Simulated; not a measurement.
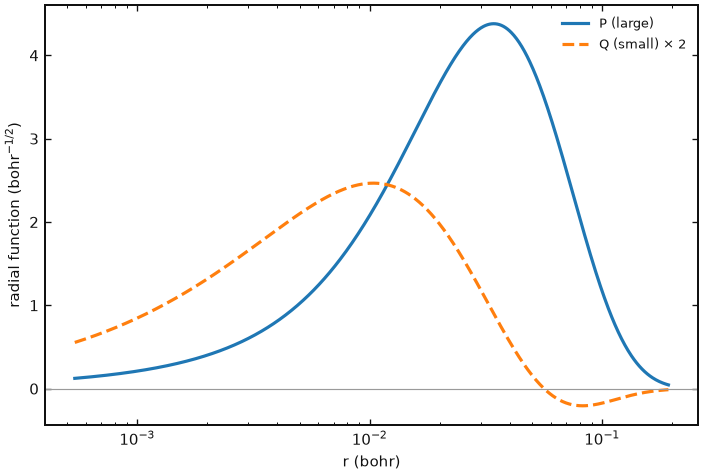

System: Np⁸⁴⁺ (Z = 93, 9 electrons), configuration [He] 2s2 2p5 (open shells shared over both j by 2j + 1). Level of theory: Dirac Kohn-Sham, revPBE, spin-unpolarised, spherical densities, point nucleus. Computed with the in-house radial solver.

The plot shows the large and small radial components of one occupied spinor.

**Which spinor (n, l, j) is it?**

It is 2p1/2. The spinor has κ = 1: the large component has l = 1 and 0 radial nodes, the small one has l = 0. The small component carries 3.2 % of the norm; ⟨r⟩ = 0.0440 bohr and the eigenvalue is −30.39 keV. The nodes of P give n − l − 1 and its extent picks the shell; Q has as many nodes as P for κ < 0 and one more for κ > 0.

Run time: the run behind this took 0.06 s on one thread (processor not recorded).
